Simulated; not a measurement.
# Relaxing random alloy of the zinc-blende AlAs-InAs line, x = 0.125 (64 atoms), part 3 of 3

How does random alloy of the zinc-blende AlAs-InAs line, x = 0.125 (64 atoms) relax, and what do bonds, charges and levels look like afterwards?

Kohn-Sham DFT, PBE, PAW (set soft_2), plane waves.

The cell: 28 Al, 32 As and 4 In. The host structure and its lattice constant were typed by rule, without a check against the phase diagram.

So far. Step 3 (Cell and atoms relaxed): The relaxation changed the energy by -28.2 meV/atom, and atoms moved by 0.083 Å r.m.s., 0.21 Å at most. Step 6 (K-mesh 3×3×3): Forces differ from those of the single point at the relaxed geometry by 0.41 meV/Å r.m.s.; the energy by -1.1 meV/atom.

## (7) Functional r2SCAN (500 eV)

The meta-GGA r2SCAN uses the kinetic energy density as well as the density and its gradient. Besides, the cutoff goes from 420 to 500 eV.

This step: Kohn-Sham DFT, r2SCAN, PAW (set soft_2), plane waves.

input.yaml reads:

```yaml
crystal:
  lattice:
    - [11.56033, 0.00022, 0.00083]
    - [0.00022, 11.56332, -1.0e-05]
    - [0.00083, -1.0e-05, 11.5637]
  atoms:
    [... the 64 atom lines of step 5 ...]
kpoints:
  mp_grid: { grid: [2, 2, 2] }
hamiltonian:
  xc: r2scan
scf:
  occupations: { method: fermi_dirac, width: 0.1 }
output:
  forces: true
  stress: true
  populations: true
  dos:
    method: { smearing: { sigma: 0.08 } }
    de: 0.05
    projected: { site_lists: { Al: [Al], As: [As], In: [In] } }
  eigenvalues: true
```

Command:

```console
$ dft run input.yaml --threads 6 --pin off --max-ram 102400MiB --backend cuda --events-out ev --progress --plain --runs-dir out
```

Numbers of over 12 decimals in the logs are rounded to 6 here.

Output:

```text
[...]
GPU FFT provider: cuFFT
GPU libraries: cuBLAS 13.8.2, cuFFT 12.4.0, cuSOLVER 12.3.4
Crystal: 64 atoms, lattice volume = 1545.787 Å³
Basis set: ecut = 500 eV, 39127 PW (Γ), exchange–correlation on 360×360×360 points (64 copies of the dense FFT grid, shifted against one another)
Bands: 372, of which v1, the nominal top of the filled ones, is band 308 counted from 1 (307 counted from 0)
Symmetry: 1 space group operations
[...]
k-points: 8
[...]
GPU buffer pool allocated for 729000 grid points (all kernels)
[...]
SCF iter   1: F=—  HF=-193282.419546 eV  |F-HF|=—  |Δ(HF+E_count)|=         —  Δρ=3.70e-3  dr2=3.36e-1  dr2_τ=2.51e-1  ethr=1.77e-3  ⟨swp⟩=7.1  Hψ=11793  notcnv=0  defer=4
[...]
SCF iter   7: F=—  HF=-193282.947514 eV  |F-HF|=—  |Δ(HF+E_count)|=   1.81e-3  Δρ=4.10e-6  dr2=6.41e-7  dr2_τ=6.86e-9  ethr=8.15e-10  ⟨swp⟩=2.0  Hψ=5268  notcnv=0  defer=187
SCF iter   8: F=-193282.947514 eV  HF=-193282.947514 eV  |F-HF|=4.84e-8  |Δ(HF+E_count)|=   1.48e-8  Δρ=1.68e-6  dr2=5.57e-8  dr2_τ=5.93e-10  ethr=1.62e-11  ⟨swp⟩=11.8  Hψ=12865  notcnv=0
SCF 1 converged in 8 iterations: F = -193282.947514 eV  dr2 = 5.57e-8
[...]
SCF converged after 8 iterations
Free energy (F): -193282.947514 eV
[...]
Internal energy: -193282.947276 eV  (E = F + TS)
E sigma→0 (E₀):  -193282.947395 eV
Entropy (-TS):   -0.000237 eV (-0.004 meV/atom)
Fermi energy:    6.924465 eV
[...]
Σ components = -193282.947514   (vs F -193282.947514, Δ=0.00e0)
--- Forces (eV/Å), atoms counted from 1 ---
  atom   1  Al    -0.00276773    -0.00456174     0.00348808
  atom   2  As     0.00486328     0.00902946    -0.00235554
  atom   3  Al    -0.00102626    -0.00995700     0.01732819
  atom   4  As     0.02599483     0.01940892    -0.02963251
[...]
atom  64  As     0.00301224    -0.00458642     0.00987333
  max |Σ_I F_I| component: 5.28e-6 eV/Å
--- Stress (GPa, compression-positive) ---
       -1.919773       0.004053      -0.002139
        0.004053      -1.918165       0.000259
       -0.002139       0.000259      -1.920868
  P = ⅓ Tr σ = -1.9196 GPa (-19.196 kbar)
--- Band table (eV; the first three rows and the last of 8) ---
[...]
--- Löwdin populations: 64 sites ---
  site symbol       q [e]
     0     Al      2.5456
     1     As     15.3990
     2     Al      2.5488
[...]
63     As     15.3963
  spilling = 0.002752 (of n_electrons = 616.000000)
```

Elapsed: 11 s, on 1 × NVIDIA H100 80GB HBM3 with 6 threads of AMD EPYC 7R13 (Zen 3), shared host; peak memory 3 GiB; 21 s of CPU time.

That memory is the host's; the program planned up to 20.3 GiB on the GPU.

Geometry and reference: those of the single point at the relaxed geometry.

Forces differ from those of the single point at the relaxed geometry by 13 meV/Å r.m.s.; the pressure by -1.9 GPa and the gap by +0.41 eV.

## (8) Functional PBEsol

PBEsol restores the gradient expansion of exchange for slowly varying densities and usually gives shorter bonds in solids than PBE.

This step: Kohn-Sham DFT, PBEsol, PAW (set soft_2), plane waves.

Changes to input.yaml since step 7:

```diff
@@ -10,3 +10,3 @@
 hamiltonian:
-  xc: r2scan
+  xc: pbesol
 scf:
```

Output:

```text
[...]
GPU FFT provider: cuFFT
GPU libraries: cuBLAS 13.8.2, cuFFT 12.4.0, cuSOLVER 12.3.4
Crystal: 64 atoms, lattice volume = 1545.787 Å³
Basis set: ecut = 420 eV, 30215 PW (Γ), exchange–correlation on 160×160×160 points (8 copies of the dense FFT grid, shifted against one another)
Bands: 372, of which v1, the nominal top of the filled ones, is band 308 counted from 1 (307 counted from 0)
Symmetry: 1 space group operations
[...]
k-points: 8
[...]
GPU buffer pool allocated for 512000 grid points (all kernels)
[...]
SCF iter   1: F=—  HF=-190831.194279 eV  |F-HF|=—  |Δ(HF+E_count)|=         —  Δρ=3.05e-3  dr2=2.77e-1  ethr=1.77e-3  ⟨swp⟩=6.6  Hψ=11694  notcnv=0  defer=3
[...]
SCF iter   7: F=—  HF=-190831.115521 eV  |F-HF|=—  |Δ(HF+E_count)|=   2.08e-6  Δρ=4.03e-6  dr2=2.78e-7  ethr=4.16e-10  ⟨swp⟩=2.0  Hψ=5289  notcnv=0  defer=13
SCF iter   8: F=-190831.115521 eV  HF=-190831.115521 eV  |F-HF|=1.26e-8  |Δ(HF+E_count)|=   3.04e-7  Δρ=1.06e-6  dr2=2.61e-8  ethr=1.62e-11  ⟨swp⟩=10.9  Hψ=13274  notcnv=0
SCF 1 converged in 8 iterations: F = -190831.115521 eV  dr2 = 2.61e-8
[...]
SCF converged after 8 iterations
Free energy (F): -190831.115521 eV
[...]
Internal energy: -190831.113419 eV  (E = F + TS)
E sigma→0 (E₀):  -190831.114470 eV
Entropy (-TS):   -0.002102 eV (-0.033 meV/atom)
Fermi energy:    6.793786 eV
[...]
Σ components = -190831.115521   (vs F -190831.115521, Δ=0.00e0)
--- Forces (eV/Å), atoms counted from 1 ---
  atom   1  Al    -0.00072346    -0.00042595     0.00108005
  atom   2  As    -0.00008355     0.00125901    -0.00178434
  atom   3  Al     0.00033343    -0.00093658     0.00271322
  atom   4  As     0.04407271     0.04240407    -0.04208772
[...]
atom  64  As     0.00062697    -0.00131722    -0.00089178
  max |Σ_I F_I| component: 3.07e-6 eV/Å
--- Stress (GPa, compression-positive) ---
       -2.015131       0.000971      -0.003539
        0.000971      -2.021238       0.000211
       -0.003539       0.000211      -2.021121
  P = ⅓ Tr σ = -2.0192 GPa (-20.192 kbar)
--- Band table (eV; the first three rows and the last of 8) ---
[...]
--- Löwdin populations: 64 sites ---
  site symbol       q [e]
     0     Al      2.6113
     1     As     15.3393
     2     Al      2.6142
[...]
63     As     15.3365
  spilling = 0.002482 (of n_electrons = 616.000000)
```

Elapsed: 6.7 s, on 1 × NVIDIA H100 80GB HBM3 with 6 threads; peak memory 2.6 GiB; 14 s of CPU time.

That memory is the host's; the program planned up to 18.5 GiB on the GPU.

Geometry and reference: those of the single point at the relaxed geometry.

Forces differ from those of the single point at the relaxed geometry by 21 meV/Å r.m.s.; the pressure by -2.0 GPa and the gap by -0.083 eV.

## (9) What each setting buys

Each row is set against the single point at the relaxed geometry (Kohn-Sham DFT, PBE, PAW (set soft_2), plane waves; r.m.s. force component 0.00101 eV/Å). Energies are set beside the reference only for runs with its functional, potentials and electron count. Times are for 1 × NVIDIA H100 80GB HBM3 with 6 threads of AMD EPYC 7R13 (Zen 3), shared host. The reference's time includes grids, which some other runs skip.

```
                       run  Δ force, r.m.s. (meV/Å)  Δ energy (meV/atom)  Δ pressure (GPa)  Δ gap (eV)  cycles   time  host memory (GiB)  planned on the GPU (GiB)
                 reference                        -                    -                 -           -       8   10 s                2.5                        18
              k-mesh 3×3×3                    0.406                -1.08             0.011      4.0e-4       8   13 s                2.6                        29
functional r2SCAN (500 eV)                     13.3                    -             -1.92       0.413       8   11 s                3.0                        20
         functional PBEsol                     21.3                    -             -2.02     -0.0829       8  6.7 s                2.6                        18
```

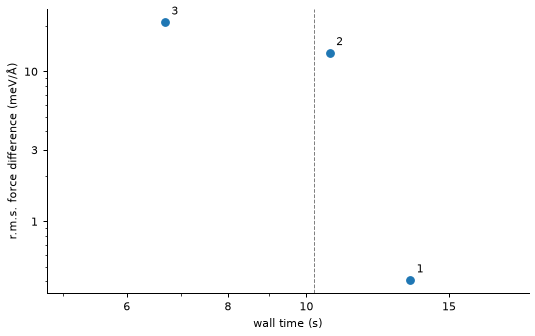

Force difference from the reference against wall time; the dashed line marks the reference's time. Points: 1 k-mesh 3×3×3; 2 functional r2SCAN (500 eV); 3 functional PBEsol.

## (10) Results

- energy change in the relaxation: -28.21 meV/atom
- r.m.s. displacement: 0.083 Å
- largest displacement: 0.212 Å
- free energy per atom: -3013.5422 eV/atom
- density: 3.88 g/cm³
- pressure: 0.0007242 GPa
- r.m.s. force component: 0.00101 eV/Å
- gap (highest filled to lowest empty level): 1.423 eV
- wall time of the 6 DFT runs: 65 s

In words: Relaxation lowers the energy by 28.2 meV/atom and moves atoms by 0.083 Å r.m.s.; the r.m.s. force component goes from 0.46 to 0.0010 eV/Å. Displacements are taken in the final cell, so they leave out its strain. By the final cutoffs no bond was broken or made. The cell shrank by 0.3 % in volume. First to last step the energy falls by 1.806 eV, across changes of basis; the largest move, 0.21 Å, is that of As16. The As-In bonds change most in mean length: from 2.508 Å (spread 0.022) to 2.640 Å (spread 0.007). Counting bonds as in the table, all Al atoms have 4, all As atoms have 4 and all In atoms have 4 bonded neighbours. Between filled and empty levels lie 1.42 eV (on the run's k-points); a semilocal functional tends to put such gaps too low.

Among the changes of functional, dispersion, potentials or spin set against this reference, functional PBEsol moves the forces most, by 21 meV/Å r.m.s.

[Logs are printed without paths, hosts, clocks, repeated set-up lines and the standing remarks that a program may print on its own settings, such as how far it seeks lower states.]

[Hosts, paths, dates, database ids (printed as entryN), source tags and the programs' standing remarks are cut or masked in the printed files.]
